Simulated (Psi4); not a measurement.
# BBrF2: property calculation

BBrF2, computed with PBE0/def2-TZVPP, RKS, dispersion D4 (Psi4 1.11).

The geometry was optimised with PBE0/def2-TZVP.

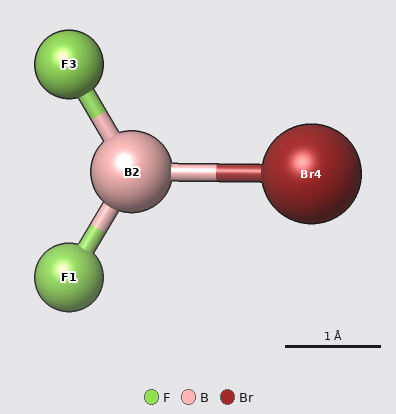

*The input geometry (ball-and-stick view, seen on its broad side; atoms are numbered from 1 in the order of the input).*

## Input (bbrf2.in)
```
memory 3300 mb

molecule {
  F
  B 1 1.309014
  F 2 1.309038 1 119.11582
  Br 2 1.902742 1 120.44529 3 -179.99837
  units angstrom
  symmetry c1
}

set basis def2-TZVPP
set scf_type df
set dft_radial_points 99
set dft_spherical_points 590

e_tot, wfn = energy("pbe0-d4", return_wfn=True)
oeprop(wfn, "DIPOLE", "MULLIKEN_CHARGES", "LOWDIN_CHARGES", "WIBERG_LOWDIN_INDICES", title="PBE0-D4")
```

Run as:
```bash
psi4 bbrf2.in bbrf2.out -n 2
```

## Output
```
Psi4 1.11 release

   => Loading Basis Set <=

    Name: DEF2-TZVPP
    Role: ORBITAL
    Keyword: BASIS

   => PBE0-D4(BJ,EEQ)ATM: Empirical Dispersion <=

        a1 =       0.400856
        a2 =       5.029288
       alp =      16.000000
        s6 =       1.000000
        s8 =       1.200655
        s9 =       1.000000
        ga =       3.000000
        gc =       2.000000
        wf =       6.000000

         ---------------------------------------------------------
                                   SCF
                              RKS Reference
                        2 Threads,   3147 MiB Core
         ---------------------------------------------------------

  ==> Geometry <==

    Molecular point group: c1
    Full point group: C1

    Geometry (in Angstrom), charge = 0, multiplicity = 1:

       Center              X                  Y                   Z               Mass
    ------------   -----------------  -----------------  -----------------  -----------------
         F            0.000028789468    -0.842129561326    -1.804000022678    18.998403162730
         B            0.000028789468    -0.842129561326    -0.494986022678    11.009305360000
         F            0.000028789468    -1.985754780012     0.141961262919    18.998403162730
         BR          -0.000017877466     0.798249813965     0.469162628466    78.918337600000

  Running in c1 symmetry.

  Rotational constants: A =      0.34833  B =      0.09346  C =      0.07369 [cm^-1]
  Rotational constants: A =  10442.78308  B =   2801.93631  C =   2209.18332 [MHz]
  Nuclear repulsion =  222.971665302082386

  Charge       = 0
  Multiplicity = 1
  Electrons    = 58
  Nalpha       = 29
  Nbeta        = 29

  ==> Algorithm <==

  SCF Algorithm Type is DF.
  DIIS enabled.
  MOM disabled.
  Fractional occupation disabled.
  Guess Type is SAD.
  Energy threshold   = 1.00e-06
  Density threshold  = 1.00e-06
  Integral threshold = 1.00e-12

  ==> Primary Basis <==

  Basis Set: DEF2-TZVPP
    Blend: DEF2-TZVPP
    Number of shells: 49
    Number of basis functions: 141
    Number of Cartesian functions: 163
    Spherical Harmonics?: true
    Max angular momentum: 3

  ==> DFT Potential <==

   => LibXC <=

    Version 7.1.2

   => Composite Functional: PBE0-D4BJEEQATM <=

    PBE0-d4bjeeqatm Hyb-GGA Exchange-Correlation Functional

    Deriv               =              1
    GGA                 =           TRUE
    Meta                =          FALSE

    Exchange Hybrid     =           TRUE
    MP2 Hybrid          =          FALSE

   => Exchange Functionals <=

    0.7500   Perdew, Burke & Ernzerhof

   => Exact (HF) Exchange <=

    0.2500               HF

   => Correlation Functionals <=

    1.0000   Perdew, Burke & Ernzerhof

   => LibXC Density Thresholds  <==

    XC_HYB_GGA_XC_PBEH:  1.00E-15

   => Molecular Quadrature <=

    Radial Scheme          =       TREUTLER
    Pruning Scheme         =           NONE
    Nuclear Scheme         =       TREUTLER

    Blocking Scheme        =         OCTREE
    BS radius alpha        =              1
    Pruning alpha          =              1
    Radial Points          =             99
    Spherical Points       =            590
    Total Points           =         223764
    Total Blocks           =           1688
    Max Points             =            256
    Max Functions          =            136
    Weights Tolerance      =       1.00E-15

   => Loading Basis Set <=

    Name: (DEF2-TZVPP AUX)
    Role: JKFIT
    Keyword: DF_BASIS_SCF

  ==> Integral Setup <==

  DFHelper Memory: AOs need 0.077 GiB; user supplied 1.637 GiB.
  SCF_SUBTYPE=INCORE selected. In-core MEM_DF algorithm will be used.
  Using in-core AOs.

  ==> MemDFJK: Density-Fitted J/K Matrices <==

    J tasked:                   Yes
    K tasked:                   Yes
    wK tasked:                   No
    Memory [MiB]:              1675
    Algorithm:                 Core
    Schwarz Cutoff:           1E-12
    Mask sparsity (%):       4.1849
    Fitting Condition:        1E-10

   => Auxiliary Basis Set <=

  Basis Set: (DEF2-TZVPP AUX)
    Blend: DEF2-UNIVERSAL-JKFIT
    Number of shells: 135
    Number of basis functions: 495
    Number of Cartesian functions: 646
    Spherical Harmonics?: true
    Max angular momentum: 5

  Cached 100.0% of DFT collocation blocks in 0.668 [GiB].

  Minimum eigenvalue in the overlap matrix is 8.1227072019E-04.
  Reciprocal condition number of the overlap matrix is 1.5029662939E-04.
    Using symmetric orthogonalization.

  ==> Pre-Iterations <==

  SCF Guess: Superposition of Atomic Densities via on-the-fly atomic UHF (no occupation information).

   -------------------------
    Irrep   Nso     Nmo
   -------------------------
     A        141     141
   -------------------------
    Total     141     141
   -------------------------

  ==> Iterations <==

                           Total Energy        Delta E     RMS |[F,P]|

   @DF-RKS iter SAD: -2796.56481274260523   -2.79656e+03   0.00000e+00
   @DF-RKS iter   1: -2798.06729589011456   -1.50248e+00   1.10379e-02 DIIS/ADIIS
   @DF-RKS iter   2: -2798.08162194841634   -1.43261e-02   1.05724e-02 DIIS/ADIIS
   @DF-RKS iter   3: -2798.42180701315328   -3.40185e-01   1.01829e-03 DIIS/ADIIS
   @DF-RKS iter   4: -2798.42821255872013   -6.40555e-03   2.36214e-04 DIIS/ADIIS
   @DF-RKS iter   5: -2798.42852555344098   -3.12995e-04   5.27201e-05 DIIS
   @DF-RKS iter   6: -2798.42855001642283   -2.44630e-05   1.10246e-05 DIIS
   @DF-RKS iter   7: -2798.42855123169011   -1.21527e-06   9.25240e-07 DIIS
   @DF-RKS iter   8: -2798.42855123897243   -7.28232e-09   1.02273e-07 DIIS
  Energy and wave function converged.

  ==> Post-Iterations <==

   Electrons on quadrature grid:
      Ntotal   =   58.0000003108 ; deviation = 3.108e-07

    Orbital Energies [Eh]
    ---------------------

    Doubly Occupied:

       1A   -483.280881     2A    -62.681341     3A    -56.454053
       4A    -56.452174     5A    -56.451589     6A    -24.813702
       7A    -24.813691     8A     -8.800723     9A     -6.943105
      10A     -6.609095    11A     -6.602844    12A     -6.601042
      13A     -2.695547    14A     -2.693790    15A     -2.692362
      16A     -2.687193    17A     -2.687107    18A     -1.301912
      19A     -1.273541    20A     -0.830671    21A     -0.626165
      22A     -0.585066    23A     -0.542050    24A     -0.540437
      25A     -0.483378    26A     -0.470130    27A     -0.418520
      28A     -0.345819    29A     -0.333865

    Virtual:

      30A     -0.014790    31A      0.017041    32A      0.071977
      33A      0.106245    34A      0.106365    35A      0.125365
      36A      0.207402    37A      0.221838    38A      0.267117
      39A      0.274794    40A      0.279543    41A      0.318867
      42A      0.331869    43A      0.347700    44A      0.445254
      45A      0.462258    46A      0.488224    47A      0.551423
      48A      0.595945    49A      0.616176    50A      0.626139
      51A      0.638351    52A      0.646911    53A      0.682834
      54A      0.694366    55A      0.721282    56A      0.793367
      57A      0.808155    58A      0.892338    59A      0.911865
      60A      0.934289    61A      1.055997    62A      1.142135
      63A      1.232290    64A      1.252921    65A      1.293496
      66A      1.323717    67A      1.330026    68A      1.348153
      69A      1.462864    70A      1.500780    71A      1.514562
      72A      1.553713    73A      1.601606    74A      1.624574
      75A      1.634348    76A      1.681313    77A      1.693698
      78A      1.749709    79A      1.759729    80A      1.765068
      81A      1.795356    82A      1.802451    83A      1.834490
      84A      1.906490    85A      2.024913    86A      2.102045
      87A      2.191365    88A      2.219089    89A      2.274525
      90A      2.325835    91A      2.478623    92A      2.517621
      93A      2.540918    94A      2.589442    95A      2.742825
      96A      2.746961    97A      2.797758    98A      2.803514
      99A      2.904034   100A      2.987525   101A      3.439025
     102A      3.500944   103A      3.516250   104A      3.789959
     105A      3.903917   106A      3.967991   107A      4.005867
     108A      4.010239   109A      4.106823   110A      4.172195
     111A      4.269968   112A      4.347802   113A      4.378340
     114A      6.828653   115A      6.832898   116A      6.848053
     117A      6.848829   118A      6.882095   119A      6.946254
     120A      6.989920   121A      7.007330   122A      7.057865
     123A      7.061464   124A      7.071439   125A      7.154312
     126A      7.327112   127A      7.447269   128A      7.567954
     129A      8.291513   130A      8.384602   131A      8.420484
     132A      8.432898   133A      8.719009   134A      8.800480
     135A      8.842612   136A      8.870508   137A      8.949556
     138A      9.053783   139A     15.107262   140A     57.092896
     141A     57.317933

    Final Occupation by Irrep:
              A
    DOCC [    29 ]
    NA   [    29 ]
    NB   [    29 ]

  @DF-RKS Final Energy: -2798.42855123897243

   => Energetics <=

    Nuclear Repulsion Energy =            222.9716653020823856
    One-Electron Energy =               -4338.0357709265872472
    Two-Electron Energy =                1404.1154040807341516
    DFT Exchange-Correlation Energy =     -87.4776412466016779
    Empirical Dispersion Energy =          -0.0022084486000432
    VV10 Nonlocal Energy =                  0.0000000000000000
    Total Energy =                      -2798.4285512389724317

Computation Completed

Properties will be evaluated at   0.000000,   0.000000,   0.000000 [a0]

Properties computed using the SCF density matrix

 Multipole Moments:

 ------------------------------------------------------------------------------------
     Multipole            Electronic (a.u.)      Nuclear  (a.u.)        Total (a.u.)
 ------------------------------------------------------------------------------------

 L = 1.  Multiply by 2.5417464519 to convert [e a0] to [Debye]
 Dipole X            :         -0.0000576            0.0000689            0.0000113
 Dipole Y            :          3.3490538           -3.2557400            0.0933138
 Dipole Z            :          1.9682857           -1.9135120            0.0547737
 Magnitude           :                                                    0.1082018

 ------------------------------------------------------------------------------------

	total time  =          5 seconds =       0.08 minutes

Properties will be evaluated at   0.000000,   0.000000,   0.000000 [a0]

Properties computed using the PBE0-D4 density matrix

 Multipole Moments:

 ------------------------------------------------------------------------------------
     Multipole            Electronic (a.u.)      Nuclear  (a.u.)        Total (a.u.)
 ------------------------------------------------------------------------------------

 L = 1.  Multiply by 2.5417464519 to convert [e a0] to [Debye]
 Dipole X            :         -0.0000576            0.0000689            0.0000113
 Dipole Y            :          3.3490538           -3.2557400            0.0933138
 Dipole Z            :          1.9682857           -1.9135120            0.0547737
 Magnitude           :                                                    0.1082018

 ------------------------------------------------------------------------------------
  Mulliken Charges: (a.u.)
   Center  Symbol    Alpha    Beta     Spin     Total
       1     F     4.59985  4.59985  0.00000 -0.19970
       2     B     2.26431  2.26431  0.00000  0.47138
       3     F     4.59986  4.59986  0.00000 -0.19972
       4    BR    17.53598 17.53598  0.00000 -0.07195

   Total alpha = 29.00000, Total beta = 29.00000, Total charge = -0.00000

  Lowdin Charges: (a.u.)
   Center  Symbol    Alpha    Beta     Spin     Total
       1     F     4.31828  4.31828  0.00000  0.36345
       2     B     3.13536  3.13536  0.00000 -1.27072
       3     F     4.31829  4.31829  0.00000  0.36341
       4    BR    17.22807 17.22807  0.00000  0.54386

  Total alpha = 29.00000, Total beta = 29.00000, Total charge = -0.00000

  Wiberg Bond Indices using Orthogonal Lowdin Orbitals:

  Irrep: 1 Size: 4 x 4

                 1                   2                   3                   4

    1     0.00000000000000     2.15102045585780     0.08143166330798     0.09524137614585
    2     2.15102045585780     0.00000000000000     2.15095924620805     2.11222856255130
    3     0.08143166330798     2.15095924620805     0.00000000000000     0.09525093821402
    4     0.09524137614585     2.11222856255130     0.09525093821402     0.00000000000000

  Atomic Valences:

 #  #
 Irrep: 1
      1:    2.327693495311627
      2:    6.414208264617150
      3:    2.327641847730047
      4:    2.302720876911169

    Psi4 run time: 0:00:04.97
```

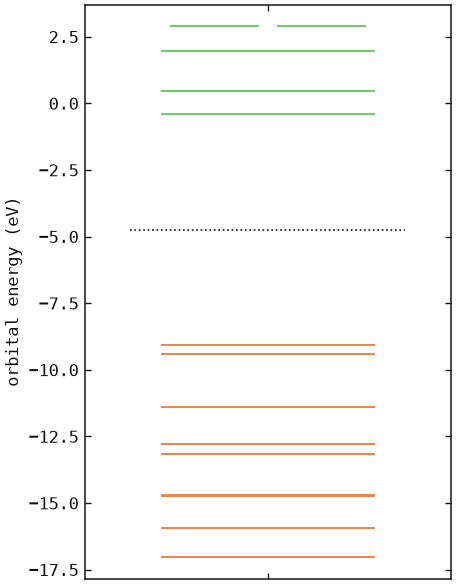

*Orbital energies near the frontier; the dotted line parts filled from empty levels, and levels within 0.02 eV of each other stand side by side.*

Highest filled −9.08 eV, lowest empty −0.40 eV, 8.68 eV apart.

## Summary

- outcome: converged
- total energy: −2798.428551 hartree
- dispersion energy: −0.002208 hartree
- basis functions: 141
- HOMO: −9.08 eV
- LUMO: −0.40 eV
- dipole moment: 0.28 D
- hardware: 2 threads of Intel Xeon (Granite Rapids), 192 GiB of memory available, shared host
- wall time: 6 s (CPU time 14 s)
- peak memory: 1 GiB
